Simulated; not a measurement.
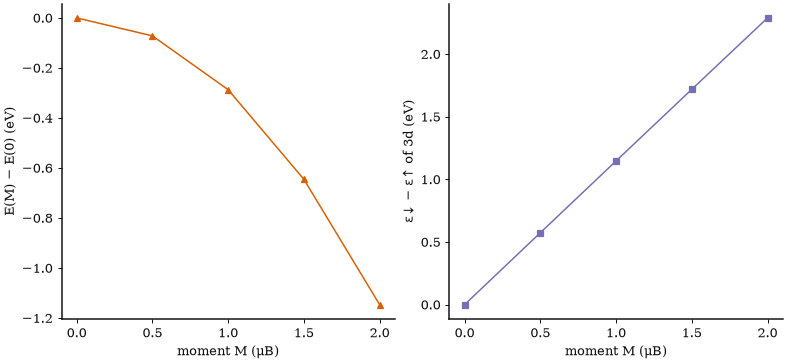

For Cu³⁺ in [Ar] 3d8, the spin moment of the 3d shell is fixed at a series of values. Theory: scalar-relativistic Kohn-Sham, BLYP, spin-polarised, spherical densities, finite nucleus (computed with the in-house radial solver). The plot shows the energy and the exchange splitting.

### Describe both curves.

The energy falls with the moment, to −1.15 eV at M = 2 μB, the largest moment run, in line with Hund's first rule (at fractional spins the functional's fractional-spin error adds to the fall). A fit E = −I M²/4 gives an exchange integral I of about 1.1 eV, and the exchange splitting grows nearly in proportion to M, to 2.29 eV (1.1 eV per μB).

Run times: 5 timed runs behind this took 0.16 to 0.17 s of wall time each (median 0.17 s), on one thread (processor not recorded).
